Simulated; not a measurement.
H10SO4: several calculations on one system

## 1. Relaxation

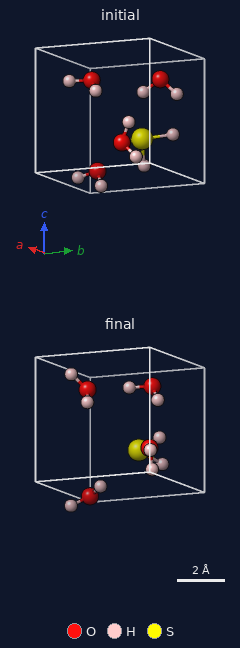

The structure of an amorphous cell of composition H10SO4 before (top) and after (bottom) a relaxation, at one scale.

A ball-and-stick model of the cell of the calculation, seen from a free direction.

The cell holds 4 H2O + 1 SH2. The run prepares the start of a later molecular dynamics calculation, from a guessed geometry.

These are results of an electronic-structure code, DFT PBE, scalar-relativistic, plane waves, PAW, not measurements. (plane-wave cutoff 420 eV; k-point mesh 1 × 1 × 1; occupations fermi dirac; smearing width 0.05 eV; no spin polarisation; atoms relaxed in a fixed cell; force threshold 0.3 eV/Å; at most 15 steps)

Question: Describe what moved and what it gained.

Answer: The atom that moves furthest is an H atom (1.52 Å roughly along [1 3 −3]). By element the largest moves are H 1.52 Å, O 1.21 Å, S 0.57 Å. The lattice vectors keep their values. Near-neighbour distances that change, for instance: H–S 1.339 → 1.382 Å, H–O 0.969 → 0.991 Å, H–S 1.339 → 1.353 Å. Among the angles between lasting bonds that change: H–S–H 93.3° → 90.7°, H–O–H 104.0° → 101.6°. After 13 geometry steps the energy has fallen by 180 meV per atom. The largest force component goes from 1.2 to 0.24 eV/Å. Cost: 11 s on 1 thread of Arm Neoverse V2, on a shared host, peak memory 0.3 GiB.

Limits of the set-up: the periodic images lie only 5.5 Å apart, so the values are limited by the cell's size.

## 2. Dynamics

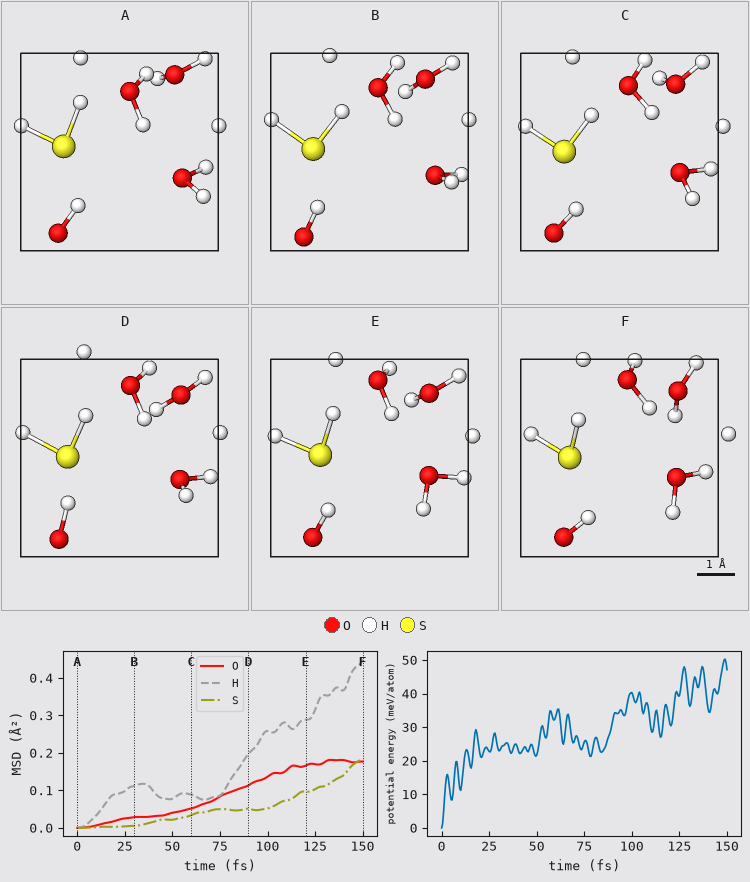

First-principles dynamics of a periodic cell with 4 H2O + 1 SH2 at 1.088 g/cm³, 150 fs long. Frames (A at 0 fs, B at 30 fs, C at 60 fs, D at 90 fs, E at 120 fs, F at 150 fs) and the history of the run. Style: ball-and-stick. Shown: the simulation cell, along the c axis.

Level of theory: DFT PBE, scalar-relativistic, plane waves, PAW. Set-up: plane-wave cutoff 420 eV; k-point mesh 1 × 1 × 1; Fermi-Dirac smearing 0.05 eV; Langevin thermostat (NVT); set temperature 350 K; time step 0.5 fs; friction 0.02 per fs.

Input
```yaml
crystal:
  lattice:
    - [5.451362, 0.0, 0.0]
    - [0.0, 5.451362, 0.0]
    - [0.0, 0.0, 5.451362]
  atoms:
    - { symbol: O, position: [0.81809895, 0.36815904, 0.74068434] }
    - { symbol: H, position: [0.93720148, 0.42348252, 0.61492843] }
    - { symbol: H, position: [0.92449609, 0.27602895, 0.8534293] }
    - { symbol: O, position: [0.18945381, 0.08927388, 0.00988654] }
    - { symbol: H, position: [0.28987935, 0.22897312, 0.06223013] }
    - { symbol: H, position: [0.30329903, -0.02280607, -0.07597413] }
    - { symbol: O, position: [0.77969305, 0.89156918, 0.23860986] }
    - { symbol: H, position: [0.69250535, 0.87236494, 0.08174267] }
    - { symbol: H, position: [0.93349994, 0.97281555, 0.18971058] }
    - { symbol: O, position: [0.55210717, 0.80733247, 0.7766482] }
    - { symbol: H, position: [0.63703786, 0.89607862, 0.64579611] }
    - { symbol: H, position: [0.61927786, 0.63844536, 0.76854462] }
    - { symbol: S, position: [0.21754909, 0.52894311, 0.34159368] }
    - { symbol: H, position: [0.30194881, 0.75175738, 0.41082609] }
    - { symbol: H, position: [0.00310278, 0.63340535, 0.25547669] }
basis:
  ecutwfc: 420.0
kpoints:
  mp_grid: { grid: [1, 1, 1] }
hamiltonian:
  xc: pbe
scf:
  occupations: { method: fermi_dirac, width: 0.05 }
  lower_state_search: "off"
md:
  timestep: 0.5
  n_steps: 300
  ensemble: nvt_langevin
  temperature: 350.0
  initial_velocities: maxwell_boltzmann
  seed: 801596
  friction: 0.02
```

Run as
```bash
dft run input.yaml --threads 1 --pin off --max-ram 3072MiB --backend cpu --events-out ev --progress --plain --runs-dir out
```

### Describe the run.

The mean temperature in the second half is 266 K (standard deviation 33 K). The potential energy still changes at the end, so equilibrium isn't shown. The potential energy in the second half lies on average 35.5 meV per atom above the first frame. Root-mean-square distances from the starting positions over the second half, with the common drift of all atoms taken out: H 0.53 Å, O 0.38 Å, S 0.30 Å. The heavy atoms stay within a fraction of a molecule's size of their starting places; so short a run doesn't tell a liquid from a solid.

Limits of the set-up: the periodic images lie only 5.5 Å apart, so the values are limited by the cell's size.

The run took 2.8 min on 1 thread of Arm Neoverse V2, with other jobs on the host, peak memory 0.32 GiB.

## 3. Dynamics

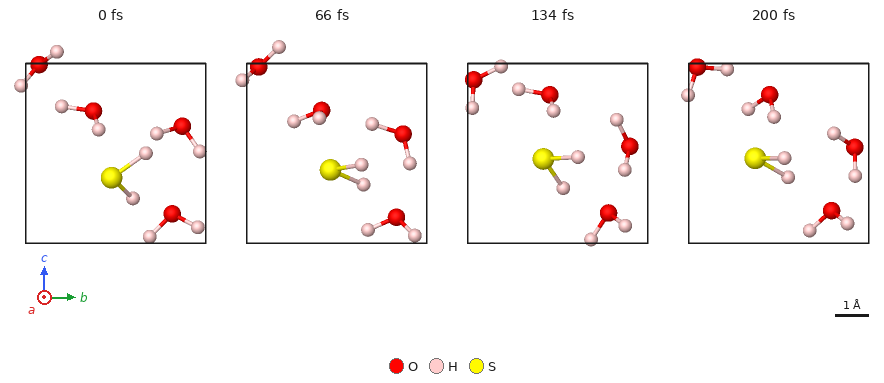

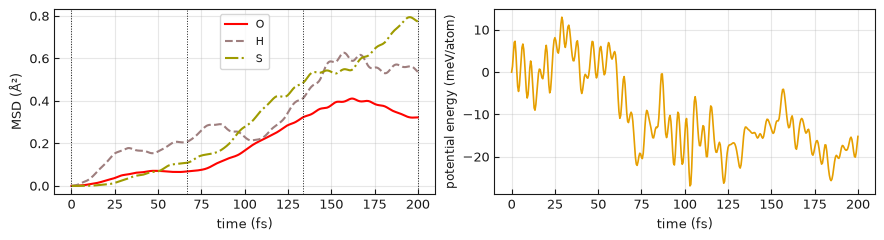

Molecular dynamics of a periodic cell with 4 H2O + 1 SH2 at 1.088 g/cm³, 200 fs long. It starts from the last geometry of an earlier run, with fresh velocities. Frames and the history of the run. The picture is a ball-and-stick view of the simulation cell, seen along the a axis.

Computed with an electronic-structure code, DFT PBE, scalar-relativistic, plane waves, PAW. Set-up: plane-wave cutoff 420 eV; k-point mesh 1 × 1 × 1; Fermi-Dirac smearing 0.05 eV; Nosé-Hoover thermostat (NVT); set temperature 350 K; time step 0.5 fs; thermostat time 50.0 fs.

Describe the run.

In the second half of the run the atoms are, in the root-mean-square, this far from where they began (common drift taken out): S 0.74 Å, H 0.68 Å, O 0.57 Å. The heavy atoms stay within a fraction of a molecule's size of their starting places; so short a run doesn't tell a liquid from a solid. Over the second half the temperature averages 305 K (spread ±74 K). The potential energy in the second half lies on average 16.0 meV per atom below the first frame. The conserved quantity stays between −0.059 and 0.39 meV per atom of its start. A straight-line fit has a slope that amounts to −0.084 meV per atom over 200 fs (0.2 % of the mean kinetic energy), and the ripple about it is 0.7 % of the kinetic energy's fluctuation. With a drift under 2 % and a ripple under 7 %, the integration is accurate.

Limits of the set-up: the periodic images lie only 5.5 Å apart, so the values are limited by the cell's size.

The run took 3.1 min on 1 thread of Arm Neoverse V2 (shared host), peak memory 0.32 GiB.
